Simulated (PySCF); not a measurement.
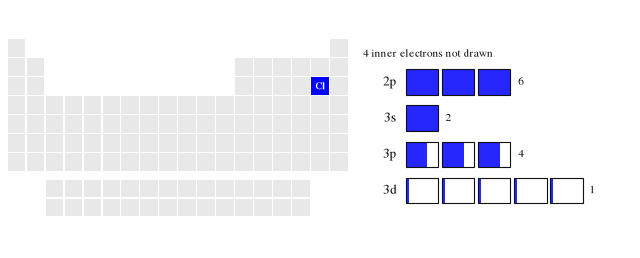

Fig. 1: Left, the place of chlorine in the periodic table; right, the outer shells of the nominal configuration: a box for each of the 2l + 1 orbitals, shaded by the share of the shell that is filled, with the electron count at the right.

Atomic calculation, with input and output: Cl

- system: Cl, configuration 1s2 2s2 2p6 3s2 3p4 3d1, multiplicity 4.
- method: unrestricted wB97X-V, aug-cc-pV(T+d)Z plus 1 even-tempered diffuse shell per l, non-relativistic, point nucleus (PySCF)

Input:
```python
from pyscf import gto, scf, dft, mp, cc
import basis_set_exchange as bse
mol = gto.M(atom="Cl 0 0 0", charge=0, spin=3, symmetry="D2h",
            basis=gto.basis.parse(bse.get_basis("aug-cc-pV(T+d)Z", elements=["Cl"], fmt="nwchem", header=False, augment_diffuse=1)))
mf = dft.UKS(mol, xc="WB97X_V")
mf.irrep_nelec = {'Ag': (3, 3), 'B2g': (1, 0), 'B1u': (2, 1), 'B2u': (2, 2), 'B3u': (2, 1)}
mf.kernel()
```

The script is an equivalent of what the driver set up; the driver started from orbitals of its own, so the log can be shorter than this script's would be, and it computed the properties (radii, ⟨L²⟩, response) afterwards. It held the occupations shell by shell, which the script's counts by irreducible representation don't always enforce.

Launched within a batch (the task file carries these settings):
```bash
OMP_NUM_THREADS=1 python <driver script> TASK.json OUT
```

The program's output (extracts):
```
damping factor = 0
level_shift factor = 0
DIIS = <class 'pyscf.scf.diis.CDIIS'>
diis_start_cycle = 1
diis_space = 10
diis_damp = 0
SCF conv_tol = 1e-09
SCF conv_tol_grad = None
number electrons alpha = 10  beta = 7
XC functionals = WB97X_V
    N. Mardirossian and M. Head-Gordon.,  Phys. Chem. Chem. Phys. 16, 9904-9924 (2014)
NLC functional = WB97X_V
cycle= 1 E= -459.67211609727  delta_E= -0.00641  |g|= 0.0205  |ddm|= 0.159
cycle= 2 E= -459.672491975585  delta_E= -0.000376  |g|= 0.006  |ddm|= 0.0452
cycle= 3 E= -459.672574101599  delta_E= -8.21e-05  |g|= 0.00197  |ddm|= 0.0232
cycle= 4 E= -459.672587745337  delta_E= -1.36e-05  |g|= 0.000766  |ddm|= 0.0112
cycle= 5 E= -459.672590348409  delta_E= -2.6e-06  |g|= 0.000337  |ddm|= 0.0055
cycle= 6 E= -459.672590770109  delta_E= -4.22e-07  |g|= 2.33e-05  |ddm|= 0.00315
cycle= 7 E= -459.672590770883  delta_E= -7.74e-10  |g|= 3.31e-06  |ddm|= 0.000115
converged SCF energy = -459.672590770883  <S^2> = 3.7537371  2S+1 = 4.0018681
```

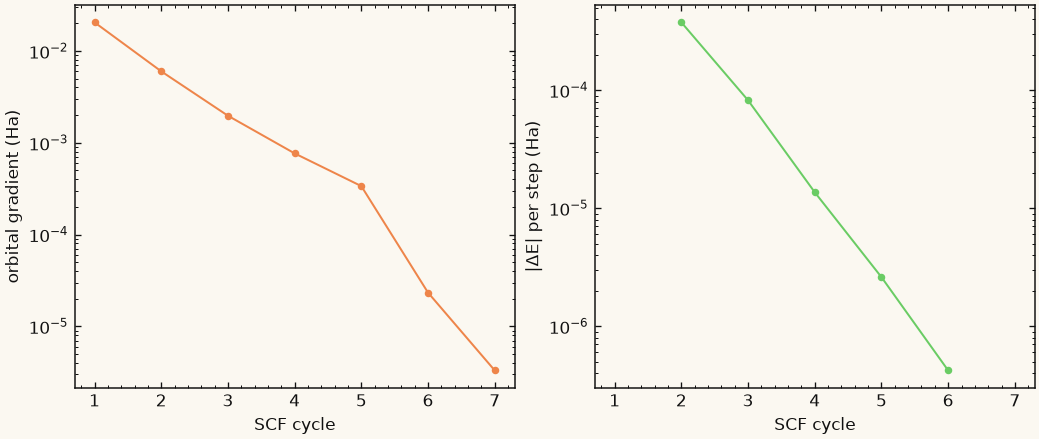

Fig. 2: Convergence: orbital gradient and change of the energy from step to step (the smallest changes aren't drawn) against the SCF cycle. The residual falls at every step. It goes from 0.021 to 3.3×10⁻⁶ in 7 steps.

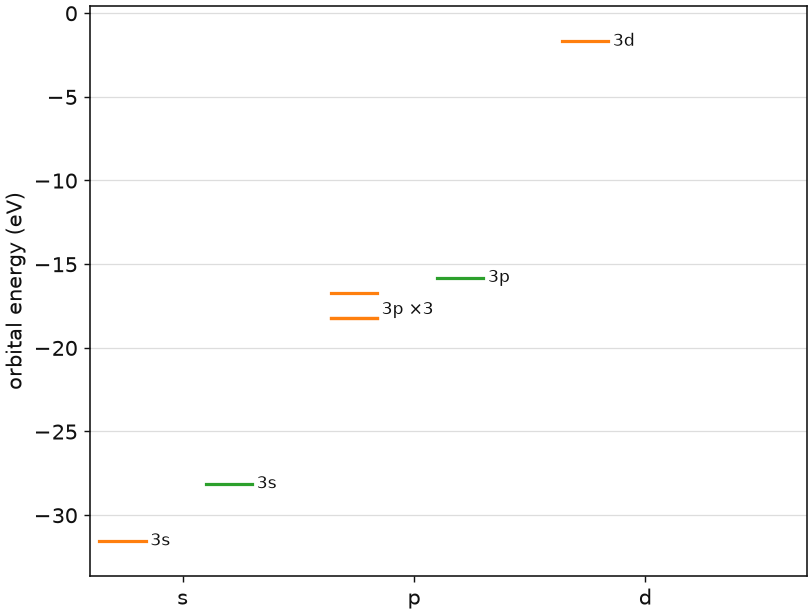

Fig. 3: Orbital energies of the mean field, from the top down to −31.5 eV, by angular momentum, α spin at the left of each column and β at the right; ×n counts the orbitals under one label. Empty levels that the record names by l alone aren't drawn. The highest filled orbital is 3d α at −1.69 eV, the lowest empty one p β at −7.01 eV.

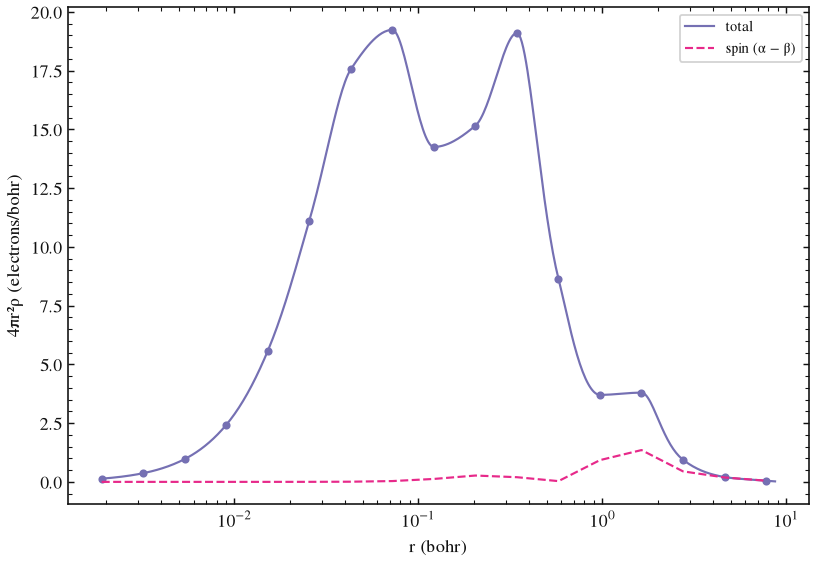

Fig. 4: Spherically averaged radial density 4πr²ρ of the mean field and its spin part; markers are the stored points, which are sparse, and the line is a monotone interpolation between them. The largest stored value is 19.2 electrons/bohr at r = 0.072 bohr. Root-mean-square radii of the shells: 1s 0.106, 2p 0.454, 2s 0.485, 3s 1.63, 3p 1.89, 3d 4.79 bohr.

Results in brief:

| quantity | value |
| --- | --- |
| outcome | converged |
| total energy | −459.672591 hartree |
| kinetic energy | 458.527811 hartree |
| ⟨S²⟩ | 3.754 |
| ⟨L²⟩ | 8.02 |
| SCF iterations | 7 |
| hardware | 1 CPU thread, shared host |
| CPU time | 1.1 s (integrals apart) |

Notes:

This is not the ground configuration of the species. ⟨L²⟩ departs from that of the intended term, so the determinant mixes terms.
